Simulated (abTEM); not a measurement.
# Monolayer ZrSeS: contrast against defocus

Monolayer ZrSeS (ZrS₂ with one face made of Se), with a = 3.744 Å in the plane. Simulated picture (abTEM, multislice) for a parallel beam of 60 keV electrons through the single layer, with a spherical aberration of 10 µm and a 35 mrad aperture. Underfocus counts as positive. On the right, the intensity at the marked columns in five pictures at separate settings of the focus.

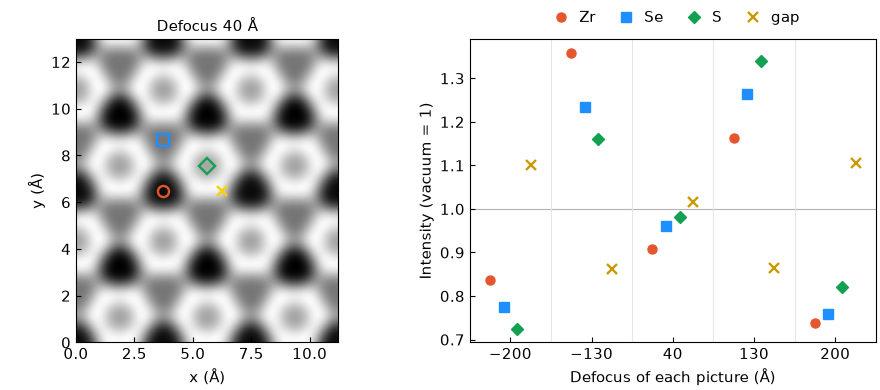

The Zr column is dark at a defocus of 200 Å (0.74 of the vacuum level) and bright at −130 Å (1.36). So a spot's brightness alone doesn't tell whether an atom sits there. In the picture shown, the darkest of these places is the Zr column (0.91) and the brightest the gap (1.02).

Run time: 8.5 s on 1 thread of Arm Neoverse N1, shared host (abTEM, HRTEM image, ZrSeS).
